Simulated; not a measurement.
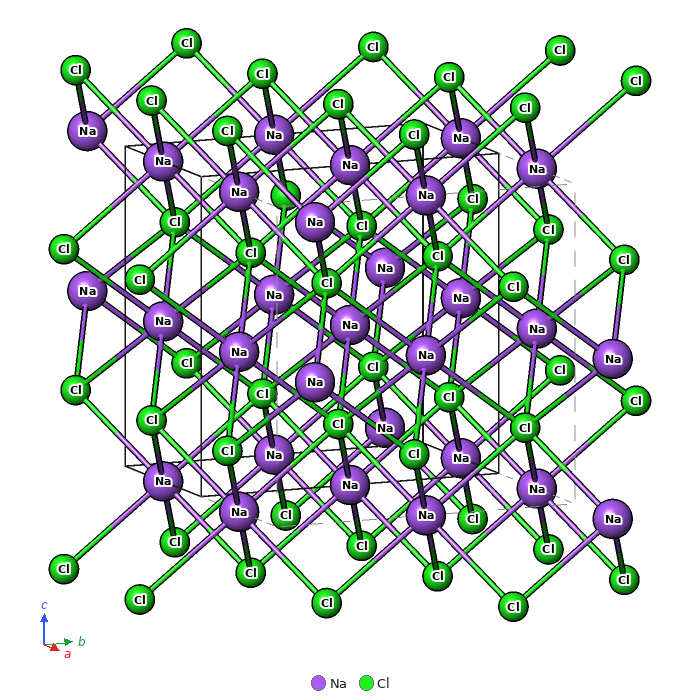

NaCl. Coordinates: the geometry relaxed with DFT PBE, scalar-relativistic, plane waves, PAW; the starting structure was generated, so it need not be a known form of this composition.

Bonds are taken as Cl–Na below 3.2 Å; no other contact counts. Simplification: prune 0- and 1-connected atoms, fold 2-connected ones into links.

What kind of net remains, and which atoms are its nodes?

A binodal (6,6)-connected, three-periodic net: Cl is a 6-connected node; Na is a 6-connected node, in the ratio 1:1.

Which named net is it?

It is the nia net, known from NiAs.

Is the net interpenetrated?

It is a single net, without interpenetration.

Give the first eight terms of the coordination sequence (nodes one, two, three … edges away).

Cl: 6, 18, 42, 74, 114, 162, 222, 290; Na: 6, 20, 42, 74, 114, 164, 222, 290.

The simplified net, drawn on the atoms' positions. Nodes are coloured by element. Edges to nodes outside the piece are drawn as stubs.

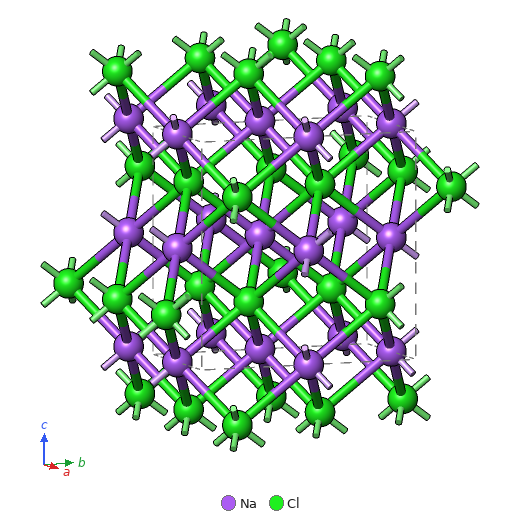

Timing: the PBE cell relaxation behind this (4 atoms in its input) took 8.3 s (wall time) on one thread of Intel Xeon Platinum 8488C (Sapphire Rapids), with a peak memory of 0.5 GiB. The host was shared, and the program was a development build.
